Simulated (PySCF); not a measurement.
**PHO2: single-point calculation**

- system: PHO2
- method: RHF/sbkjc, tda (PySCF 2.14.0)

Some settings of this run were made unusual or wrong on purpose.

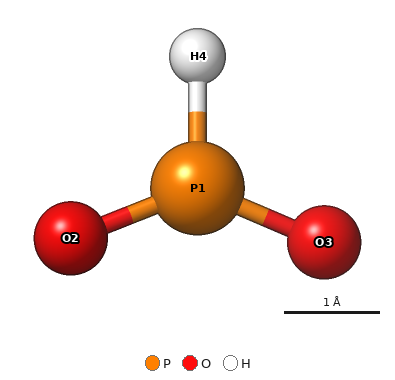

Fig. 1: The input geometry (ball-and-stick view, seen at a tilt; atoms are numbered from 1 in the order of the input). Bond lengths as drawn: H–P 1.41 Å and O–P 1.45 Å.

The input
```python
from pyscf import gto, scf, tdscf

mol = gto.M(
    atom='P 0.2567 0 -0.0011; O -0.3009 1.3397 0.0013; O -0.3009 -1.3397 0.0013; H 1.6625 0 -0.007',
    basis='sbkjc',
    ecp={'P': 'sbkjc', 'O': 'sbkjc'},
    charge=0,
    spin=0,
    verbose=3,
)
mf = scf.RHF(mol)
mf.damp = 0.95
mf.diis_start_cycle = 8
mf.kernel()
td = tdscf.TDA(mf)
td.nstates = 6
td.kernel()
td.analyze(verbose=3)
mf.dip_moment()
print('orbital energies (hartree):', mf.mo_energy[..., max(0, mol.nelec[1]-3):mol.nelec[0]+3].round(4))
```

Launch command:
```bash
OMP_NUM_THREADS=1 python input.py
```

The program's output
```
converged SCF energy = -38.0729308853293
Excitation energies (eV)
[5.80859511 5.81885584 7.05526525 7.72892585 8.83389467 8.88220772]

** Singlet excitation energies and oscillator strengths **
Excited State   1:      5.80860 eV    213.45 nm  f=0.0000
Excited State   2:      5.81886 eV    213.07 nm  f=0.0015
Excited State   3:      7.05527 eV    175.73 nm  f=0.1105
Excited State   4:      7.72893 eV    160.42 nm  f=0.0000
Excited State   5:      8.83389 eV    140.35 nm  f=0.1549
Excited State   6:      8.88221 eV    139.59 nm  f=0.0000
Dipole moment(X, Y, Z, Debye):  3.78138, -0.00000, -0.01624
orbital energies (hartree): [-0.5276 -0.5125 -0.4937  0.0196  0.0856  0.1803]
```

What the run reported

| quantity | value |
| --- | --- |
| outcome | converged |
| SCF energy | −38.072931 hartree |
| dipole moment | 3.78 D |
| hardware | 1 CPU thread, shared host |
| wall time | 1.2 s |

Some settings of this run were drawn to be unusual or wrong. It converged; results that depend on the unusual settings are not reference values.

Hardware: one thread of Arm Neoverse N1. The machine was shared with other jobs.
